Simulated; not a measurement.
# Run report: Li2H2, single-point calculation

System: Li2H2 ((LiH)2 ring), multiplicity 3.
Method: r2SCAN0/STO-3G, UKS.

The geometry is that of the parent species in another charge or spin state. The geometry comes from this level: GFN2-xTB.

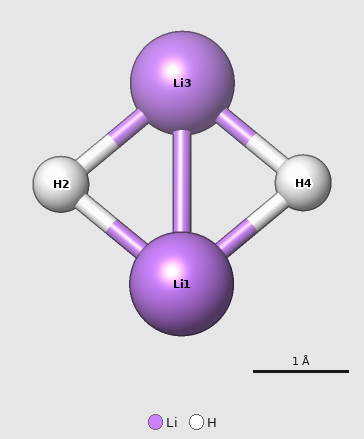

Fig. 1: The input geometry (ball-and-stick view, seen at a tilt; atoms are numbered from 1 in the order of the input). Sticks mark near contacts. Bond lengths as drawn: H–Li 1.68 to 1.69 Å and Li–Li 2.20 Å.

**Key numbers**

```csv
quantity,value
outcome,converged
total energy,−15.798376 hartree
basis functions,12
⟨S²⟩,2.013
SCF solution under orbital rotations,stable
hardware,"1 thread of AMD EPYC (Zen 5), 16 GiB of memory available, shared host"
wall time,5.7 s
peak memory,0.25 GiB
```

**Input**
```yaml
crystal:
  periodic: [false, false, false]
  atoms:
    - {symbol: Li, position_ang: [0.748450, 0.467780, -0.657020]}
    - {symbol: H, position_ang: [-0.711410, 1.057560, -0.059410]}
    - {symbol: Li, position_ang: [-0.748660, -0.467860, 0.656490]}
    - {symbol: H, position_ang: [0.711620, -1.057470, 0.059940]}
basis:
  gaussian:
    orbitals: STO-3G
magnetization:
  spin_polarized: true
  initial_magnetization: 2
hamiltonian:
  xc: {name: r2SCAN0}
accuracy: high
```

Launch command:
```bash
dft run input.yaml --threads 1 --pin off --max-ram 2610MiB --events-out events.jsonl --progress --plain --runs-dir runs
```

**The program's output**
```
Functional definition: r2SCAN0
  name "r2SCAN0"
  parameter a = 0.25
  parameter k0 = 0.174
  parameter k1 = 0.065
  parameter a1 = 4.9479
  exchange = (1 - a)*r2scan_x(k0 = k0, k1 = k1, a1 = a1) + a*exact_x
  correlation = r2scan_c
189 factors; integrals over basis functions are off by at most 1.2e-9 eV
mean field evaluation 1: about -429.6806 eV, gradient 1.9e0 eV
mean field evaluation 2: about -429.7645 eV, gradient 4.4e-1 eV
mean field evaluation 4: about -429.7778 eV, gradient 4.8e-1 eV
mean field evaluation 8: about -429.7832 eV, gradient 6.6e-3 eV
mean field evaluation 16: about -429.7832 eV, gradient 1.3e-5 eV
mean field evaluation 32: about -429.8957 eV, gradient 2.5e-3 eV
mean field evaluation 64: about -429.8863 eV, gradient 4.0e-1 eV
mean field -429.89570561 eV, -15.7983757874 hartree, gradient 2.4e-8 eV, S^2 2.012794; 12 other end points of the search recorded, 0 dependent functions left out
reference -429.89571122 eV, -15.7983759937 hartree; 5, 3 occupied and 7, 9 virtual orbitals, 189 factors
Total energy: -429.89571122 eV, -15.7983759937 hartree
```
